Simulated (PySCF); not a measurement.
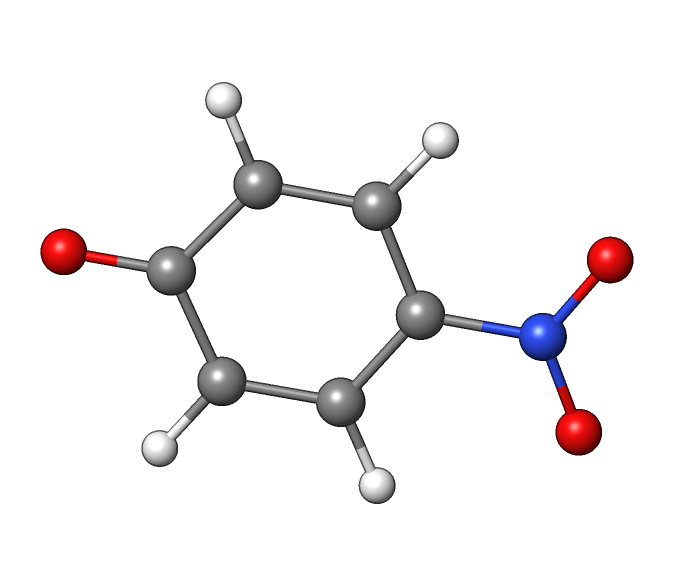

Ball-and-stick drawing of a structure. Every bond is drawn as one stick, whatever its order. Colours: oxygen red, nitrogen blue, carbon grey, hydrogen white.

The species has charge −1 and is a spin singlet. The geometry was computed by an optimisation with PBE0-D3(BJ)/def2-SVP. No frequency run is at hand to confirm it as a minimum.

What does the picture show?

It has 14 atoms: 6 carbon, 4 hydrogen, 1 nitrogen and 3 oxygen (C₆H₄NO₃⁻). As SMILES it reads `O=[N+]([O-])c1ccc([O-])cc1`. Independent rings (smallest set): 1 of 6 members, 1 of them aromatic. All atoms lie on one plane. Coordination: 1 N trigonal planar; 6 C trigonal planar.

More results for the same structure follow; atom numbers are the same in all pictures, views and colours differ.

**Shape**

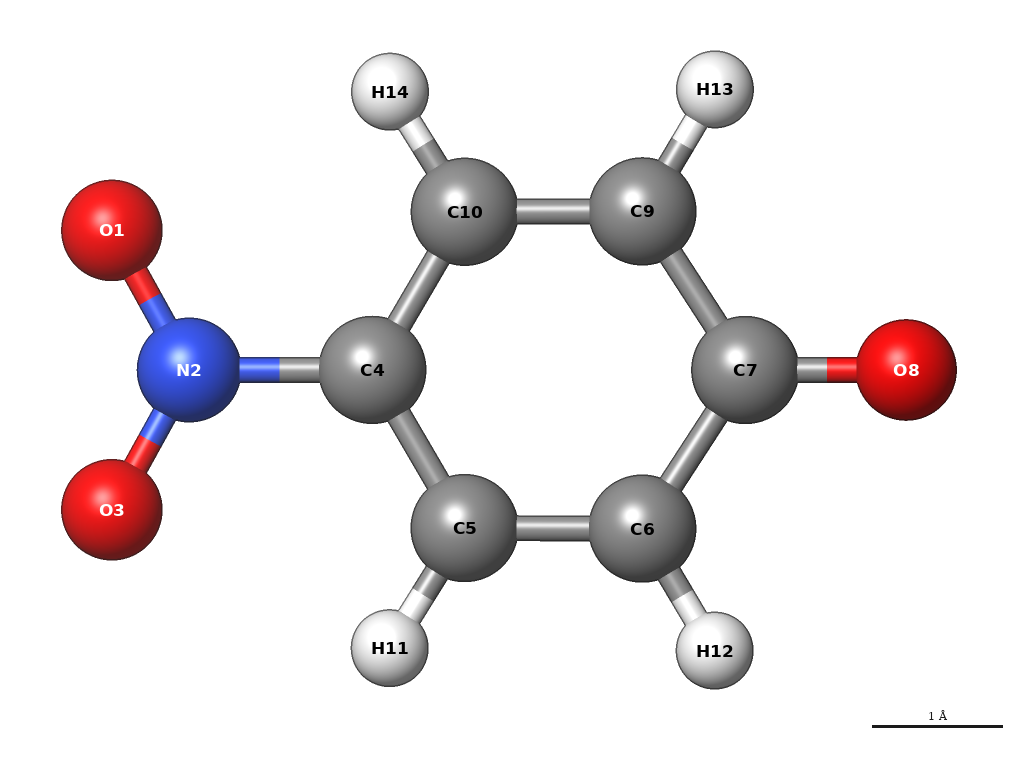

Atoms carry their numbers in the input. No frequency run is at hand to confirm it as a minimum.

What are the angles O1–N2–O3, O1–N2–C4, N2–C4–C5, C5–C4–C10, C6–C7–C9, C6–C7–O8, C5–C6–C7, C7–C6–H12, C5–C6–H12, C4–C5–C6, C4–C5–H11, C6–C5–H11?

| angle | degrees |
| --- | --- |
| O1–N2–O3 | 122.0 |
| O1–N2–C4 | 119.0 |
| N2–C4–C5 | 120.3 |
| C5–C4–C10 | 119.3 |
| C6–C7–C9 | 114.0 |
| C6–C7–O8 | 123.0 |
| C5–C6–C7 | 122.9 |
| C7–C6–H12 | 116.3 |
| C5–C6–H12 | 120.9 |
| C4–C5–C6 | 120.5 |
| C4–C5–H11 | 117.7 |
| C6–C5–H11 | 121.8 |

**Bond orders**

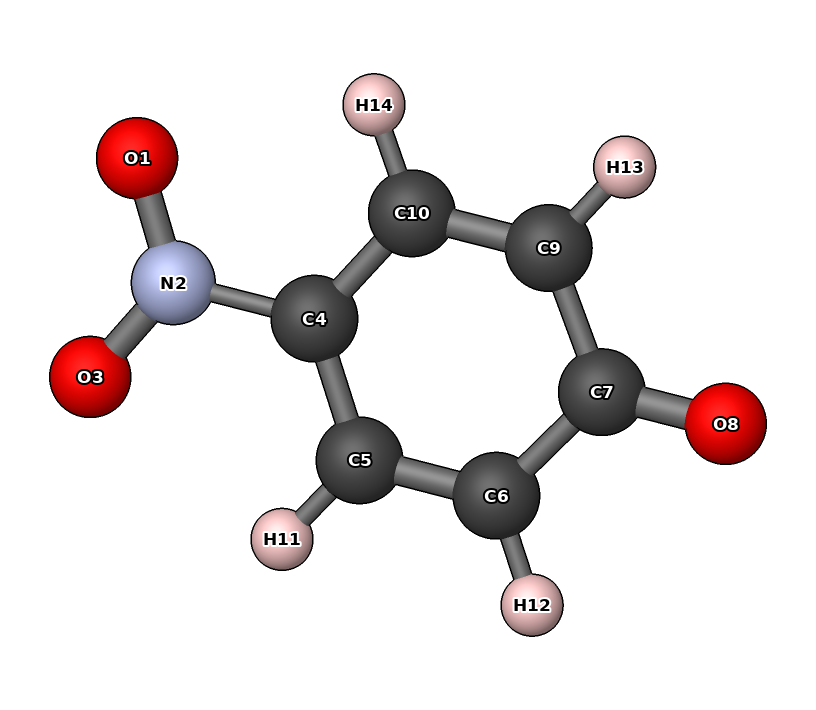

The thickness of each stick grows with its Mayer bond order. No frequency run is at hand to confirm it as a minimum. Computed with PBE0/pcSseg-1 in acetonitrile (IEF-PCM) (PySCF 2.14.0).

List the Mayer bond orders of O1–N2, N2–C4, C4–C5, C7–O8, C6–C7, C5–C6, C6–H12, C5–H11 (one bond of each equivalent set).

| bond | Mayer order | length (Å) |
| --- | --- | --- |
| O1–N2 | 1.50 | 1.232 |
| N2–C4 | 0.91 | 1.413 |
| C4–C5 | 1.26 | 1.413 |
| C7–O8 | 1.71 | 1.242 |
| C6–C7 | 1.17 | 1.459 |
| C5–C6 | 1.57 | 1.371 |
| C6–H12 | 0.95 | 1.094 |
| C5–H11 | 0.94 | 1.092 |

**NMR shielding**

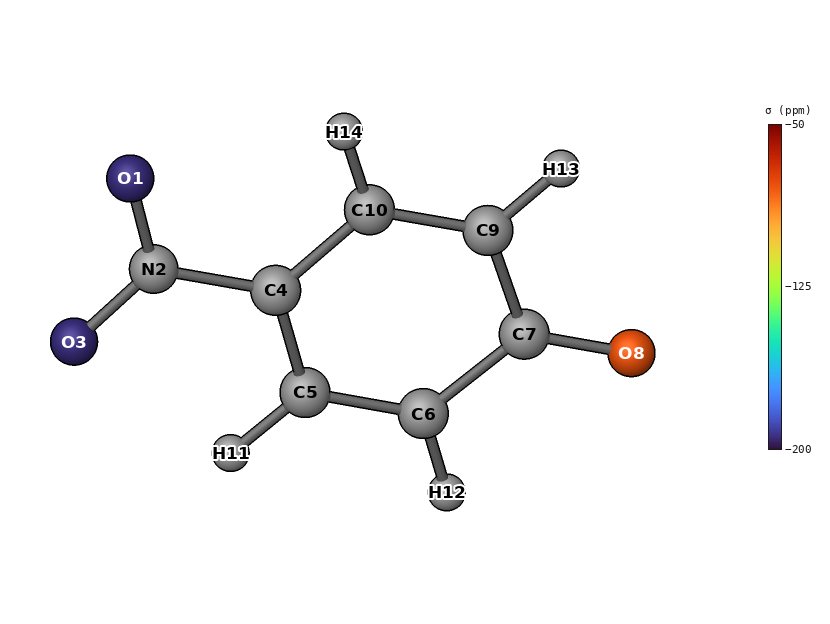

Atoms are coloured by their isotropic NMR shieldings (O only, the others grey). No frequency run is at hand to confirm it as a minimum. Method: GIAO PBE0/pcSseg-1 NMR shielding, non-relativistic, IEF-PCM methanol (PySCF 2.14.0).

List the isotropic NMR shieldings of the O atoms.

```tsv
atom	σ (ppm)
O1	−193.6
O3	−193.6
O8	−78.4
```

**Levels of theory compared**

No frequency run is at hand to confirm it as a minimum. Program: PySCF 2.14.0.

Compare HOMO energy (eV) at these levels: B3LYP/pcJ-1; B3LYP/pcSseg-1; PBE0/pcSseg-1; PBE0/pcSseg-1 in acetonitrile (IEF-PCM); PBE0/pcSseg-1 in methanol (IEF-PCM); ωB97X-D/def2-SVPD; ωB97X-D/def2-SVPD in acetonitrile (IEF-PCM).

| level | HOMO energy (eV) |
| --- | --- |
| B3LYP/pcJ-1 | −1.48 |
| B3LYP/pcSseg-1 | −1.48 |
| PBE0/pcSseg-1 | −1.68 |
| PBE0/pcSseg-1 in acetonitrile (IEF-PCM) | −5.55 |
| PBE0/pcSseg-1 in methanol (IEF-PCM) | −5.54 |
| ωB97X-D/def2-SVPD | −3.49 |
| ωB97X-D/def2-SVPD in acetonitrile (IEF-PCM) | −7.33 |

Wall time of the runs with 14 atoms in the input: B3LYP/pcSseg-1 NMR shielding, 24 s; PBE0/pcSseg-1 NMR shielding (3 runs), 25 to 40 s each; B3LYP/pcJ-1 indirect spin-spin coupling, 67 s; PBE0-D3(BJ)/def2-SVP geometry optimisation, 1.8 min; TDDFT wB97X-D/def2-SVPD (2 runs), 48 s to 3.2 min each. They ran on one thread of Arm Neoverse V1. Each time covers all that its run computed. The hosts were shared, so the times are rough.
